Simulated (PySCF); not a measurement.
# RbCl (SMILES [Cl][Rb]) at 3 levels

Wanted: a comparison of 3 runs (CCSDT/STO-3G, CCSD(T)/STO-3G, FCI/STO-3G) of RbCl. 

Program for the calculation: PySCF 2.14.0.

9 further runs of the same task are left out: 2 that didn't finish, 7 set aside as unsound or not needed.

## 1. The system as given

The species is RbCl (2 atoms), meant as a singlet with charge 0. SMILES: `[Cl][Rb]`. The Cl1–Rb2 distance was set to 5.119 Å, away from the relaxed value.

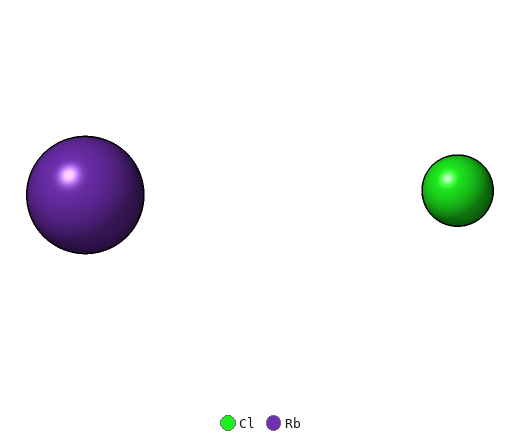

The structure, seen from a chosen angle (chlorine green, rubidium purple).

## 2. The energy at CCSDT/STO-3G (run 1)

calc.py reads:

```python
from pyscf import gto, scf, cc

molecule = gto.M(
    atom='''
Cl   0.000000   0.000000  -2.339500
Rb   0.000000   0.000000   2.779300
''',
    basis='sto-3g',
    max_memory=1860,
    spin=0,
    verbose=3,
)

mf = scf.RHF(molecule)
mf.conv_tol = 1e-10
mf.kernel()
if not mf.converged:
    mf = mf.newton().run(mf.mo_coeff, mf.mo_occ)

mycc = cc.CCSDT(mf, frozen=19)
mycc.kernel()
etot = mycc.e_tot
print('E = %.10f Eh' % etot)
```

The run is started by

```console
$ OMP_NUM_THREADS=1 python calc.py
```

Log:

```text
converged SCF energy = -3362.2314965254
_make_eris_incore_RCCSDT

WARN: A large `blksize` is being used, which may cause large memory consumption
      for storing contraction intermediates. If memory is sufficient, consider using
      `pyscf.cc.rccsdt_highm.RCCSDT` instead.

RCCSDT converged
E(RCCSDT) = -3362.25045802843   E_corr = -0.01896150303197972
E_corr(same-spin) = -0.00393369371014402
E_corr(oppo-spin) = -0.0150278093218357
E = -3362.2504580284 Eh
```

Wall time 1.1 s (1 thread of Arm Neoverse V1, shared host); peak memory 0.1 GiB.

## 3. The energy at CCSD(T)/STO-3G (run 2)

mol.xyz reads:

```xyz
2
ClRb
Cl     0.000000     0.000000    -2.339500
Rb     0.000000     0.000000     2.779300
```

run.py reads:

```python
from pyscf import gto, scf, cc

mol = gto.M(
    atom='mol.xyz',
    basis='sto-3g',
    verbose=4,
    max_memory=1860,
)

calc0 = scf.RHF(mol)
calc0.conv_tol = 1e-10
calc0.kernel()
if not calc0.converged:
    calc0 = calc0.newton().run(calc0.mo_coeff, calc0.mo_occ)

mycc = cc.CCSD(calc0, frozen=19)
mycc.kernel()
e_t = mycc.ccsd_t()
e_final = mycc.e_tot + e_t
print('Final energy', e_final)
```

The run is started by

```console
$ OMP_NUM_THREADS=1 python run.py
```

Log:

```text
PySCF version 2.14.0

[INPUT] num. atoms = 2
[INPUT] num. electrons = 54
[INPUT] charge = 0
[INPUT] spin (= nelec alpha-beta = 2S) = 0
[INPUT] symmetry False subgroup None
[INPUT] Mole.unit = angstrom
[INPUT] Symbol           X                Y                Z      unit          X                Y                Z       unit  Magmom
[INPUT]  1 Cl     0.000000000000   0.000000000000  -2.339500000000 AA    0.000000000000   0.000000000000  -4.421014268420 Bohr   0.0
[INPUT]  2 Rb     0.000000000000   0.000000000000   2.779300000000 AA    0.000000000000   0.000000000000   5.252115818004 Bohr   0.0

nuclear repulsion = 65.0254875495585
number of shells = 15
number of NR pGTOs = 93
number of NR cGTOs = 31
basis = sto-3g
ecp = {}

[... 35 lines left out ...]
converged SCF energy = -3362.2314965254
[... 12 lines left out ...]
Init t2, MP2 energy = -3362.2474470744  E_corr(MP2) -0.0159505490024467
[... 10 lines left out ...]
CCSD converged
[... 2 lines left out ...]
Final energy -3362.250422931818
```

Wall time 0.83 s (1 thread of Arm Neoverse V1, shared host); peak memory 0.1 GiB.

## 4. A single-point energy at FCI/STO-3G (run 3)

start.xyz reads:

```xyz
2
ClRb
Cl     0.000000     0.000000    -2.339500
Rb     0.000000     0.000000     2.779300
```

input.py reads:

```python
from pyscf import gto, mcscf
from pyscf import fci

mol = gto.M(
    atom='start.xyz',
    spin=0,
    max_memory=1860,
    basis='sto-3g',
    charge=0,
    verbose=3,
)

mf = mol.RHF()
mf.conv_tol = 1e-10
mf.kernel()
if not mf.converged:
    mf = mf.newton().run(mf.mo_coeff, mf.mo_occ)

cas = mcscf.CASCI(mf, mf.mo_coeff.shape[-1] - 19, (mol.nelec[0] - 19, mol.nelec[1] - 19))  # full CI above the frozen core
cas.fcisolver = fci.direct_spin0.FCI(mol)  # even spin states alone
cas.kernel()
print('<S^2> = %.4f' % cas.fcisolver.spin_square(cas.ci, cas.ncas, cas.nelecas)[0])
energy = cas.e_tot
print(f'total energy: {energy:.8f} hartree')
```

The run is started by

```console
$ OMP_NUM_THREADS=1 python input.py
```

Log:

```text
converged SCF energy = -3362.2314965254
CASCI E = -3362.25043544128  E(CI) = -44.0845654006275  S^2 = 0.0000000
<S^2> = 0.0000
total energy: -3362.25043544 hartree
```

It took 2.5 s on 1 thread of Arm Neoverse V1, shared host; peak memory 0.15 GiB.

## 5. Overview of the runs

| run | level | energy (Eh) | dipole moment (D) of the reference | HOMO energy (eV) | LUMO energy (eV) | wall time |
| --- | --- | --- | --- | --- | --- | --- |
| 1 | CCSDT/STO-3G | -3362.250458 | 24.51 | -1.13 | 4.14 | 1.1 s |
| 2 | CCSD(T)/STO-3G | -3362.250423 | 24.51 | -1.13 | 4.14 | 0.83 s |
| 3 | FCI/STO-3G | -3362.250435 | 24.51 | -1.13 | 4.14 | 2.5 s |

## 6. Results

| quantity | value |
| --- | --- |
| run 3: total energy | -3362.25044 Eh |
| run 3: dipole moment (Hartree–Fock density) | 24.51 D |
| run 3: HOMO energy (Hartree–Fock orbitals) | -1.13 eV |
| run 3: LUMO energy (Hartree–Fock orbitals) | 4.14 eV |
| run 3: HOMO–LUMO gap (Hartree–Fock orbitals) | 5.27 eV |
| run 3: correlation energy (19 core orbitals frozen) | -18.9 mEh |

What this shows: Against full CI in this basis: CCSDT -0.0 mEh; CCSD(T) +0.0 mEh. In runs 1, 2, 3 the basis is minimal, so the values are rough. In runs 1, 2, 3 relativity is left out where basis or elements ask for it. All runs together took 4.5 s, the longest 2.5 s.
